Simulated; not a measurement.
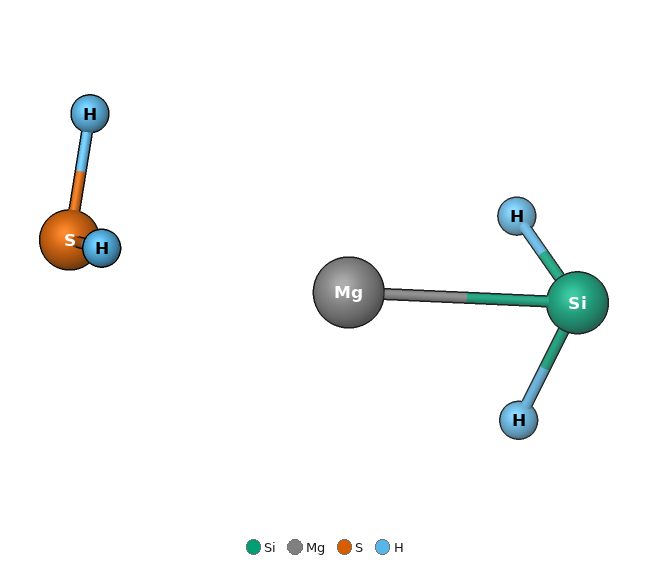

The computed structure is the end point of a PBE-D4/def2-SVP optimisation. No frequency run is at hand to confirm it as a minimum. Properties computed with RKS PBE-D4/def2-SVP.

What does the calculation give?

The species is H4MgSSi.
- dipole moment: 7.13 D
- dispersion correction: −14.7 kJ/mol

The run behind this (7 atoms in its input) took 7.5 s of wall time on 2 threads of AMD EPYC 9R45. The host was shared, and the program was a development build.
